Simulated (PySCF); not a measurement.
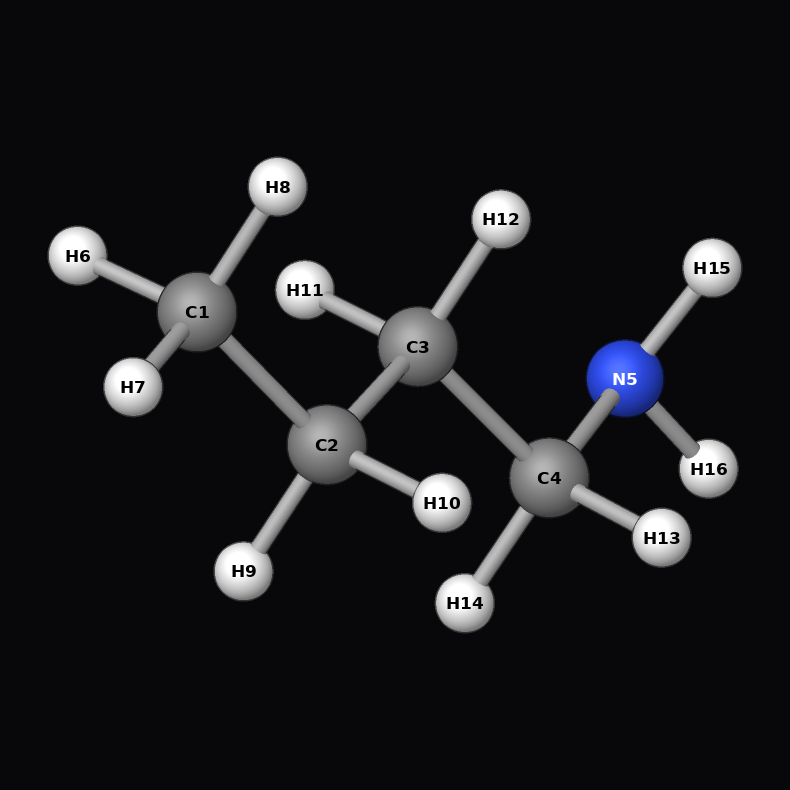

The questions are on isotropic NMR shieldings of the H atoms. Computed geometry: PBE0-D3(BJ)/def2-SVP optimisation. No frequency run is at hand to confirm it as a minimum. Level of theory: GIAO B97-D/pcSseg-1 NMR shielding, non-relativistic, gas phase (PySCF 2.14.0).

Give the isotropic NMR shieldings of the H atoms atom by atom.

```csv
atom,σ (ppm)
H6,30.39
H7,30.17
H8,30.48
H9,30.21
H10,30.17
H11,29.88
H12,30.32
H13,28.33
H14,28.85
H15,31.52
H16,30.83
```

Timing: the B97-D/pcSseg-1 NMR shielding run behind this (16 atoms in its input) took 29 s of wall time on one thread (processor not recorded).
